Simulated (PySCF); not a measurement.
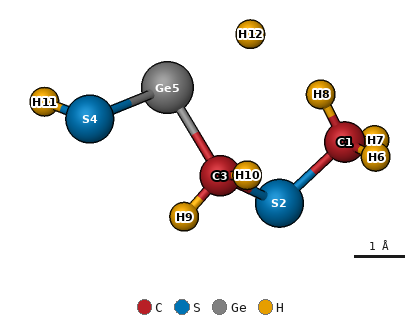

The structure (ball-and-stick view, seen at a tilt; atoms are numbered from 1 in the order of the input). Sticks mark near contacts. Bond lengths as drawn: C–Ge 2.09 Å, C–H 1.09 Å, C–S 1.81 to 1.82 Å, Ge–S 2.40 Å and H–S 1.34 Å.

# C₂H₇GeS₂: a changed input and its effect

System: C₂H₇GeS₂, charge −1.
Method of the first run: GIAO PBE0/pcSseg-1 NMR shielding, non-relativistic, gas phase (PySCF 2.14.0).

The geometry comes from this level: GFN2-xTB, coordinate held. Text and figures count atoms from 1; the logs count them from 0 in places.

**Input file, the first run**
```
{"job": {"kind": "nmr", "xc": "PBE0", "basis": "pcSseg-1", "every": 1, "pop": false}, "charge": -1, "multiplicity": 1}
C     -2.194264     0.099089     0.131574
S     -1.004695    -0.405121     1.399209
C      0.470322    -0.660137     0.365118
S      3.356083    -0.311279    -0.861474
Ge     1.423834     1.037129    -0.401570
H     -2.579757    -0.786529    -0.371381
H     -3.001132     0.636896     0.620548
H     -1.666214     0.739460    -0.570460
H      1.170200    -1.160960     1.040607
H      0.191378    -1.382866    -0.408503
H      4.004885     0.711506    -0.282972
H     -0.152545     1.484123    -1.507467
```

The first line tells a small driver script what to run in PySCF; the rest is the geometry in Å.

Launched with:
```bash
OMP_NUM_THREADS=1 python <driver script> task.json out
```

Hardware: 1 CPU thread, shared host.

**Output (the first run)**
```
coarse grid: 47712 points
cycle   1  E = -2952.8458696441  dE = -6.866e-01  |g| = 8.543e-01  |ddm| = 3.330e+00
cycle   2  E = -2952.8190145461  dE =  2.686e-02  |g| = 8.619e-01  |ddm| = 1.318e+00
cycle   3  E = -2952.9201124682  dE = -1.011e-01  |g| = 1.316e-01  |ddm| = 8.901e-01
cycle   4  E = -2952.9242627532  dE = -4.150e-03  |g| = 4.101e-02  |ddm| = 2.498e-01
cycle   5  E = -2952.9247038665  dE = -4.411e-04  |g| = 9.534e-03  |ddm| = 4.824e-02
cycle   6  E = -2952.9247262122  dE = -2.235e-05  |g| = 3.056e-03  |ddm| = 1.741e-02
cycle   7  E = -2952.9247292495  dE = -3.037e-06  |g| = 5.739e-04  |ddm| = 5.828e-03
final grid: 96552 points
cycle   8  E = -2952.9246835416  dE = -1.279e-08  |g| = 6.657e-04  |ddm| = 2.218e-03
cycle   9  E = -2952.9246834265  dE =  1.150e-07  |g| = 9.169e-04  |ddm| = 2.250e-03
cycle  10  E = -2952.9246836742  dE = -2.477e-07  |g| = 1.034e-04  |ddm| = 1.239e-03
cycle  11  E = -2952.9246836770  dE = -2.780e-09  |g| = 1.109e-05  |ddm| = 1.230e-04
cycle  12  E = -2952.9246836771  dE = -4.457e-11  |g| = 4.011e-06  |ddm| = 2.639e-05
converged SCF energy = -2952.9246836771

GIAO shielding tensors (ppm)
atom      isotropic    diamagn.    paramagn.     s11        s22        s33       span
  0 C      165.766     250.529     -84.763    152.972    159.420    184.905     31.933
  1 S      576.951    1056.042    -479.091    418.634    529.158    783.061    364.428
  2 C      148.053     248.750    -100.697    117.789    149.916    176.454     58.665
  3 S      584.278    1056.839    -472.562    421.375    603.600    727.858    306.483
  4 Ge    1225.314    2751.972   -1526.658    870.935   1047.858   1757.149    886.214
  5 H       29.802      30.453      -0.651     24.486     27.845     37.076     12.589
  6 H       30.567      30.016       0.551     25.481     28.182     38.038     12.557
  7 H       26.635      29.417      -2.782     17.164     28.445     34.296     17.132
  8 H       29.752      31.253      -1.501     23.268     30.148     35.840     12.573
  9 H       28.437      31.294      -2.857     23.328     30.586     31.396      8.068
 10 H       31.474      31.361       0.113     24.115     30.001     40.307     16.192
 11 H       23.282      25.490      -2.208     17.454     24.432     27.960     10.505
```

For the second run the input was changed thus:
```diff
-C     -2.194264     0.099089     0.131574
-S     -1.004695    -0.405121     1.399209
-C      0.470322    -0.660137     0.365118
-S      3.356083    -0.311279    -0.861474
-Ge     1.423834     1.037129    -0.401570
-H     -2.579757    -0.786529    -0.371381
-H     -3.001132     0.636896     0.620548
-H     -1.666214     0.739460    -0.570460
-H      1.170200    -1.160960     1.040607
-H      0.191378    -1.382866    -0.408503
-H      4.004885     0.711506    -0.282972
-H     -0.152545     1.484123    -1.507467
+C     -1.521614    -0.106983    -0.303449
+S     -0.743268    -0.354062     1.311988
+C      1.007647    -0.384641     0.665440
+S      2.754894    -0.752662    -0.842504
+Ge     0.929635     0.993499    -0.861799
+H     -1.487202    -0.622447    -1.278547
+H     -2.572007    -0.252514    -0.005605
+H     -1.175139     0.876991    -0.369541
+H      1.577563    -0.093172     1.625285
+H      0.773122    -1.585855     0.496678
+H      1.552946    -0.526082    -0.398688
+H     -1.074770     2.810625    -0.910888
```

Predict how the results change.

With the same method and basis, the second run lies 179.9 kcal/mol higher. The HOMO goes from −0.73 to −0.49 eV. The LUMO goes from 3.53 to 1.15 eV. Of all shieldings, the largest change is that of S4, by −1275.5 ppm. The SCF takes 16 iterations against 12.

**Output (the second run)**
```
coarse grid: 47712 points
cycle   1  E = -2952.4732050863  dE = -1.325e-02  |g| = 9.882e-01  |ddm| = 3.697e+00
cycle   2  E = -2951.6484536253  dE =  8.248e-01  |g| = 1.743e+00  |ddm| = 4.227e+00
cycle   3  E = -2952.5653347967  dE = -9.169e-01  |g| = 4.016e-01  |ddm| = 3.993e+00
cycle   4  E = -2952.6323955354  dE = -6.706e-02  |g| = 1.332e-01  |ddm| = 1.103e+00
cycle   5  E = -2952.6336920778  dE = -1.297e-03  |g| = 9.417e-02  |ddm| = 4.445e-01
cycle   6  E = -2952.6375339243  dE = -3.842e-03  |g| = 3.288e-02  |ddm| = 2.825e-01
cycle   7  E = -2952.6379414144  dE = -4.075e-04  |g| = 1.199e-02  |ddm| = 8.482e-02
cycle   8  E = -2952.6379875753  dE = -4.616e-05  |g| = 4.114e-03  |ddm| = 2.250e-02
cycle   9  E = -2952.6379930178  dE = -5.442e-06  |g| = 1.654e-03  |ddm| = 8.034e-03
final grid: 96552 points
cycle  10  E = -2952.6379765181  dE =  1.253e-06  |g| = 2.669e-03  |ddm| = 1.057e-02
cycle  11  E = -2952.6379707683  dE =  5.750e-06  |g| = 5.018e-03  |ddm| = 1.399e-02
cycle  12  E = -2952.6379791701  dE = -8.402e-06  |g| = 4.177e-04  |ddm| = 9.036e-03
cycle  13  E = -2952.6379792219  dE = -5.189e-08  |g| = 9.812e-05  |ddm| = 8.295e-04
cycle  14  E = -2952.6379792288  dE = -6.895e-09  |g| = 5.386e-05  |ddm| = 3.606e-04
cycle  15  E = -2952.6379792325  dE = -3.670e-09  |g| = 4.322e-05  |ddm| = 4.927e-04
cycle  16  E = -2952.6379792334  dE = -9.022e-10  |g| = 6.179e-06  |ddm| = 1.459e-04
converged SCF energy = -2952.6379792334

GIAO shielding tensors (ppm)
atom      isotropic    diamagn.    paramagn.     s11        s22        s33       span
  0 C      172.266     250.153     -77.887    131.860    156.657    228.283     96.423
  1 S      467.915    1055.677    -587.762    306.091    406.458    691.196    385.105
  2 C      152.667     254.512    -101.845    120.117    142.441    195.444     75.327
  3 S     -691.179    1058.188   -1749.367  -2492.869   -308.169    727.501   3220.370
  4 Ge      72.134    2751.496   -2679.362  -1944.094   -195.612   2356.107   4300.201
  5 H       27.833      28.870      -1.038     21.297     29.905     32.296     10.999
  6 H       29.272      28.961       0.311     22.645     27.159     38.013     15.368
  7 H       22.149      26.010      -3.861     13.661     17.981     34.806     21.145
  8 H       25.422      29.429      -4.007     19.836     26.598     29.834      9.998
  9 H       17.975      25.137      -7.163      3.003     20.544     30.377     27.373
 10 H        4.317      14.711     -10.394    -20.635     -4.588     38.174     58.810
 11 H       21.396      23.207      -1.811     19.231     21.458     23.498      4.268
```

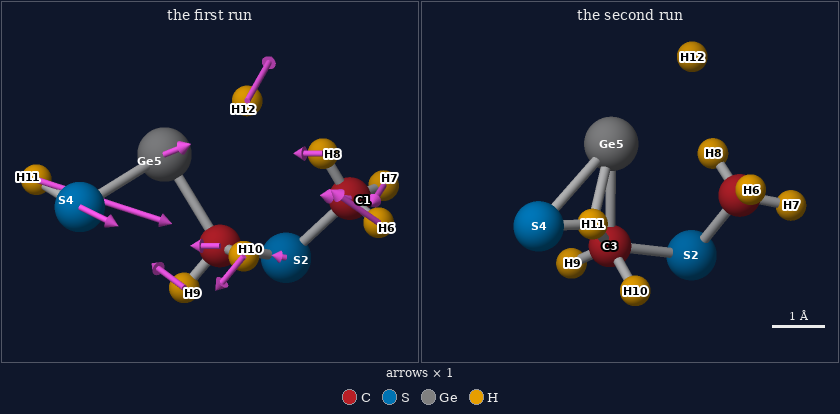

The two input geometries at one scale (ball-and-stick view, seen at a tilt). The pink arrows on the first give the shifts of the atoms after the best rigid fit, at true length. H11 moves most after the best rigid fit: 2.83 Å. By element the largest moves are H 2.83 Å, S 0.89 Å, C 0.77 Å, Ge 0.66 Å. Among the contacts that change: C3–H11 3.846 → 1.204 Å, Ge5–H11 2.604 → 1.706 Å, C3–H10 1.095 → 1.235 Å, S4–Ge5 2.401 → 2.526 Å.

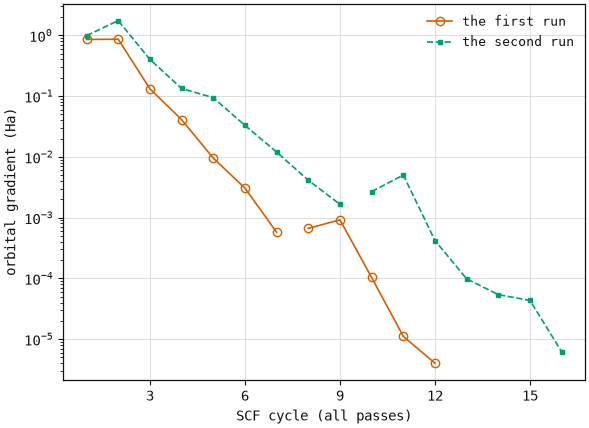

Convergence of the two runs: orbital gradient against the SCF cycle. A break in a curve parts two SCF passes (coarse and final grid). The first run takes 12 cycles in all, and the second run takes 16.

**The two runs side by side**

| quantity | the first run | the second run |
| --- | --- | --- |
| outcome | converged | converged |
| total energy (hartree) | −2952.924684 | −2952.637979 |
| HOMO (eV) | −0.73 | −0.49 |
| LUMO (eV) | 3.53 | 1.15 |
| shielding of C1 (ppm) | 165.8 | 172.3 |
| shielding of S2 (ppm) | 577.0 | 467.9 |
| shielding of C3 (ppm) | 148.1 | 152.7 |
| shielding of S4 (ppm) | 584.3 | −691.2 |
| shielding of Ge5 (ppm) | 1225.3 | 72.1 |
| shielding of H10 (ppm) | 28.4 | 18.0 |
| shielding of H11 (ppm) | 31.5 | 4.3 |
| SCF iterations | 12 | 16 |
| basis functions | 158 | 158 |
| wall time (shared host) | 15 s | 18 s |

For both runs: Spin–orbit coupling is left out, which matters for the heavy atoms.

Hardware for the timed runs behind this: one thread of Intel Xeon Platinum 8488C. The machines were shared with other jobs.
